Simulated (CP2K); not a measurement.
# BSiH3OF2 (SMILES FB(F)O[SiH3]) at B3LYP/6-31G(d) (spherical functions)

Aim: the vertical ionisation energy of BSiH3OF2 at B3LYP/6-31G* (spherical functions), from 2 runs. 

Program for the calculation: CP2K 2026.2.

6 further runs of the same task are left out: 5 that didn't finish, 1 set aside as unsound or not needed. Runs told in other sessions of the task aren't counted.

## Step 1: The molecule

The species is BSiH3OF2 (8 atoms), meant as a singlet with charge 0. SMILES: `FB(F)O[SiH3]`. Geometry: relaxed at PBE0-D4/def2-TZVP.

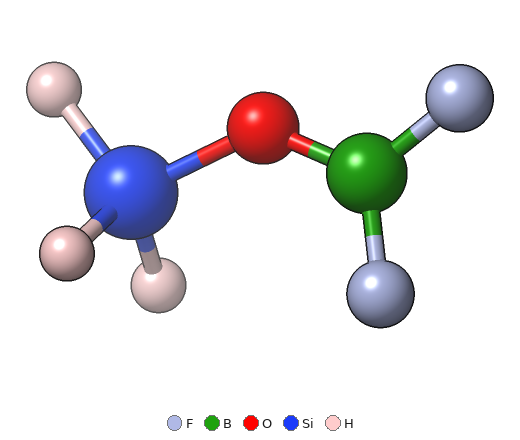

Viewed from a chosen angle; fluorine light blue, boron green, oxygen red, silicon blue, hydrogen pink.

## Step 2: A single-point energy at B3LYP/6-31G(d) (spherical functions)

File calc.inp:

```
&GLOBAL
    PROJECT_NAME calc
    RUN_TYPE ENERGY
    PRINT_LEVEL MEDIUM
&END GLOBAL

&FORCE_EVAL
    METHOD QS
    &DFT
        BASIS_SET_FILE_NAME ./6_31gs.basis
        POTENTIAL_FILE_NAME POTENTIAL
        ! Quickstep
        &QS
            METHOD GAPW
            EPS_DEFAULT 1.0E-10
        &END QS
        ! plane-wave cutoff in Ry
        &MGRID
            CUTOFF 280
            REL_CUTOFF 50
            NGRIDS 4
        &END MGRID
        ! no periodic images
        &POISSON
            PERIODIC NONE
            POISSON_SOLVER MULTIPOLE
        &END POISSON
        ! SCF settings
        &SCF
            SCF_GUESS ATOMIC
            EPS_SCF 1.0E-07
            MAX_SCF 80
            ADDED_MOS 5
            &DIAGONALIZATION
                ALGORITHM STANDARD
            &END DIAGONALIZATION
            &MIXING
                METHOD DIRECT_P_MIXING
                ALPHA 0.4
            &END MIXING
        &END SCF
        &XC
            &XC_FUNCTIONAL
                &HYB_GGA_XC_B3LYP
                &END HYB_GGA_XC_B3LYP
            &END XC_FUNCTIONAL
            ! exact exchange
            &HF
                FRACTION 0.2
                &SCREENING
                    EPS_SCHWARZ 1.0E-10
                &END SCREENING
                &MEMORY
                    MAX_MEMORY 1050
                &END MEMORY
            &END HF
        &END XC
        ! extra output
        &PRINT
            &MOMENTS
                PERIODIC F
                REFERENCE COM
                MAX_MOMENT 1
            &END MOMENTS
            &MO ON
                ENERGIES T
                OCCUPATION_NUMBERS T
                NDIGITS 6
                &EACH
                    QS_SCF 0
                &END EACH
                ADD_LAST NUMERIC
            &END MO
            &LOWDIN ON
            &END LOWDIN
            &HIRSHFELD OFF
            &END HIRSHFELD
        &END PRINT
    &END DFT
    &SUBSYS
        ! box in angstrom
        &CELL
            ABC 9.9 11.1 9.7
            PERIODIC NONE
        &END CELL
        &COORD
            F      1.644600    -1.936200     1.091800
            B      0.585700    -1.261700     0.687700
            F     -0.607700    -1.793900     0.922400
            O      0.726600    -0.084400     0.064800
            Si    -0.345100     1.014900    -0.568200
            H     -1.234600     1.517600     0.506100
            H      0.469500     2.116500    -1.124900
            H     -1.146900     0.370000    -1.635500
        &END COORD
        &TOPOLOGY
            &CENTER_COORDINATES
            &END CENTER_COORDINATES
        &END TOPOLOGY
        &KIND F
            BASIS_SET 6-31Gs
            POTENTIAL ALL
            LEBEDEV_GRID 194
            RADIAL_GRID 100
        &END KIND
        &KIND B
            BASIS_SET 6-31Gs
            POTENTIAL ALL
            LEBEDEV_GRID 194
            RADIAL_GRID 100
        &END KIND
        &KIND O
            BASIS_SET 6-31Gs
            POTENTIAL ALL
            LEBEDEV_GRID 194
            RADIAL_GRID 100
        &END KIND
        &KIND Si
            BASIS_SET 6-31Gs
            POTENTIAL ALL
            LEBEDEV_GRID 194
            RADIAL_GRID 100
        &END KIND
        &KIND H
            BASIS_SET 6-31Gs
            POTENTIAL ALL
            LEBEDEV_GRID 194
            RADIAL_GRID 100
        &END KIND
    &END SUBSYS
&END FORCE_EVAL
```

Command:

```console
$ OMP_NUM_THREADS=1 cp2k.psmp -i calc.inp -o calc.out
```

Standard output:

```text
CP2K| version string:                                       CP2K version 2026.2
[...]
 GLOBAL| Method name                                                        CP2K
[...]
 GLOBAL| Run type                                                         ENERGY
[...]
 DFT| Spin restricted Kohn-Sham (RKS) calculation                            RKS
 DFT| Multiplicity                                                             1
[...]
 DFT| Charge                                                                   0
[...]
 FUNCTIONAL| HYB_GGA_XC_B3LYP:
[...]
 QS| Method:                                                                GAPW
[...]
 QS| Density cutoff [a.u.]:                                                140.0
[...]
 QS| Relative density cutoff [a.u.]:                                        25.0
[...]
                             - Atoms:                                          8
[...]
                             - Spherical basis functions:                     80
[...]
 Number of electrons:                                                         48
[...]
     1 P_Mix/Diag. 0.40E+00    4.8     0.87976105      -591.8114050600 -5.92E+02
[...]
    14 DIIS/Diag.  0.27E-06    1.2     0.00000009      -591.2579124378  3.41E-13
  *** SCF run converged in    14 steps ***
[...]
  Overlap energy of the core charge distribution:               0.00001611735693
  Self energy of the core charge distribution:               -428.18106652760753
  Core Hamiltonian energy:                                   -182.14806337794946
  Hartree energy:                                             103.25031485819511
  Exchange-correlation energy:                                -15.26818291551955
  Hartree-Fock Exchange energy:                               -10.77644659017817
[...]
                     Mulliken Population Analysis
 #  Atom  Element  Kind  Atomic population                           Net charge
       1     F        1          9.248511                             -0.248511
       2     B        2          4.320446                              0.679554
       3     F        1          9.270665                             -0.270665
       4     O        3          8.499163                             -0.499163
       5     Si       4         13.436144                              0.563856
       6     H        5          1.076144                             -0.076144
       7     H        5          1.072853                             -0.072853
       8     H        5          1.076074                             -0.076074
 # Total charge                             48.000000                 -0.000000
[...]
  Dipole moment [Debye]
    X= -0.8011873E+00 Y=  0.1293925E+01 Z= -0.7264758E+00  Total=      1.6863900
 ENERGY| Total FORCE_EVAL ( QS ) energy [hartree]           -591.257912437809182
[...]
```

Run time: 21 s. Hardware: 1 thread of Arm Neoverse V2, shared host; peak memory 0.62 GiB.

## Step 3: The doublet cation

File molecule.xyz:

```xyz
8

F      1.644600    -1.936200     1.091800
B      0.585700    -1.261700     0.687700
F     -0.607700    -1.793900     0.922400
O      0.726600    -0.084400     0.064800
Si    -0.345100     1.014900    -0.568200
H     -1.234600     1.517600     0.506100
H      0.469500     2.116500    -1.124900
H     -1.146900     0.370000    -1.635500
```

File qs.inp:

```
&FORCE_EVAL
 METHOD QS
 &DFT
  BASIS_SET_FILE_NAME ./6_31gs.basis
  POTENTIAL_FILE_NAME POTENTIAL
  CHARGE 1
  MULTIPLICITY 2
  SPIN_POLARIZED T
  &QS
   METHOD GAPW
   EPS_DEFAULT 1.0E-10
  &END
  &MGRID
   CUTOFF 280
   REL_CUTOFF 50
   NGRIDS 4
  &END
  &POISSON
   PERIODIC NONE
   POISSON_SOLVER MULTIPOLE
  &END
  &SCF
   SCF_GUESS ATOMIC
   EPS_SCF 1.0E-07
   MAX_SCF 60
   ADDED_MOS 3
   &DIAGONALIZATION
    ALGORITHM STANDARD
   &END
   &MIXING
    METHOD DIRECT_P_MIXING
    ALPHA 0.4
   &END
  &END
  &XC
   &XC_FUNCTIONAL
    &HYB_GGA_XC_B3LYP
    &END
   &END
   &HF
    FRACTION 0.2
    &SCREENING
     EPS_SCHWARZ 1.0E-10
     SCREEN_ON_INITIAL_P F
    &END
    &INTERACTION_POTENTIAL
     POTENTIAL_TYPE COULOMB
    &END
    &MEMORY
     MAX_MEMORY 1050
    &END
   &END
  &END
  &PRINT
   &MOMENTS
    PERIODIC F
    REFERENCE COM
    MAX_MOMENT 1
   &END
   &MO ON
    ENERGIES T
    OCCUPATION_NUMBERS T
    NDIGITS 6
    &EACH
     QS_SCF 0
    &END
    ADD_LAST NUMERIC
   &END
   &LOWDIN ON
   &END
   &HIRSHFELD OFF
   &END
  &END
 &END
 &SUBSYS
  &CELL
   ABC [angstrom] 9.9 11.1 9.7
   PERIODIC NONE
  &END
  &TOPOLOGY
   COORD_FILE_NAME molecule.xyz
   COORD_FILE_FORMAT XYZ
   &CENTER_COORDINATES
   &END
  &END
  &KIND F
   BASIS_SET 6-31Gs
   POTENTIAL ALL
   LEBEDEV_GRID 194
   RADIAL_GRID 100
  &END
  &KIND B
   BASIS_SET 6-31Gs
   POTENTIAL ALL
   LEBEDEV_GRID 194
   RADIAL_GRID 100
  &END
  &KIND O
   BASIS_SET 6-31Gs
   POTENTIAL ALL
   LEBEDEV_GRID 194
   RADIAL_GRID 100
  &END
  &KIND Si
   BASIS_SET 6-31Gs
   POTENTIAL ALL
   LEBEDEV_GRID 194
   RADIAL_GRID 100
  &END
  &KIND H
   BASIS_SET 6-31Gs
   POTENTIAL ALL
   LEBEDEV_GRID 194
   RADIAL_GRID 100
  &END
 &END
&END
&GLOBAL
 PROJECT_NAME qs
 RUN_TYPE ENERGY
 PRINT_LEVEL MEDIUM
&END
```

Command:

```console
$ OMP_NUM_THREADS=1 cp2k.psmp -i qs.inp > qs.out 2>&1
```

Standard output, shortened:

```text
CP2K| version string:                                       CP2K version 2026.2
[...]
 GLOBAL| Method name                                                        CP2K
[...]
 GLOBAL| Run type                                                         ENERGY
[...]
 DFT| Spin unrestricted (spin-polarized) Kohn-Sham calculation               UKS
 DFT| Multiplicity                                                             2
[...]
 DFT| Charge                                                                   1
[...]
 FUNCTIONAL| HYB_GGA_XC_B3LYP:
[...]
 QS| Method:                                                                GAPW
[...]
 QS| Density cutoff [a.u.]:                                                140.0
[...]
 QS| Relative density cutoff [a.u.]:                                        25.0
[...]
                             - Atoms:                                          8
[...]
                             - Spherical basis functions:                     80
[...]
 Number of electrons:                                                         24
[...]
     1 P_Mix/Diag. 0.40E+00    5.7     0.44320049      -584.5616109364 -5.85E+02
[...]
    40 DIIS/Diag.  0.29E-06    2.0     0.00000007      -590.8218615319 -3.52E-12
  *** SCF run converged in    40 steps ***
[...]
  Overlap energy of the core charge distribution:               0.00001611735693
  Self energy of the core charge distribution:               -428.18106652760753
  Core Hamiltonian energy:                                   -182.59910422552031
  Hartree energy:                                             103.77875857053444
  Exchange-correlation energy:                                -14.96672664179363
  Hartree-Fock Exchange energy:                               -10.68834368526995
[...]
  Ideal and single determinant S**2 :                    0.750000       0.756718
[...]
                     Mulliken Population Analysis
 #  Atom  Element  Kind  Atomic population (alpha,beta) Net charge  Spin moment
       1     F        1         4.603660     4.570590    -0.174250     0.033071
       2     B        2         2.110538     2.131631     0.757831    -0.021094
[...]
  Dipole moment [Debye]
    X= -0.2034865E+01 Y=  0.6139274E+01 Z= -0.3370109E+01  Total=      7.2930787
 ENERGY| Total FORCE_EVAL ( QS ) energy [hartree]           -590.821861531864897
[...]
```

Run time: 85 s. Hardware: 1 thread of Arm Neoverse V2, shared host; peak memory 0.76 GiB.

## Step 4: What came out

Level: B3LYP/6-31G* (spherical functions).

| quantity | value |
| --- | --- |
| singlet BSiH3OF2: total energy | -591.25791 Eh |
| singlet BSiH3OF2: dipole moment | 1.69 D |
| singlet BSiH3OF2: HOMO energy | -9.23 eV |
| singlet BSiH3OF2: LUMO energy | 0.04 eV |
| singlet BSiH3OF2: HOMO–LUMO gap | 9.27 eV |
| doublet cation: total energy | -590.82186 Eh |
| doublet cation: HOMO energy (highest over α and β) | -15.82 eV |
| doublet cation: LUMO energy (lowest over α and β) | -14.43 eV |
| doublet cation: ⟨S²⟩ | 0.757 |
| vertical ionisation energy (to the doublet cation) | 11.866 eV |

In words: The vertical ionisation energy comes to 11.87 eV (1145 kJ/mol). −ε(HOMO) before ionisation, 9.23 eV, is 2.63 eV below this ionisation energy.
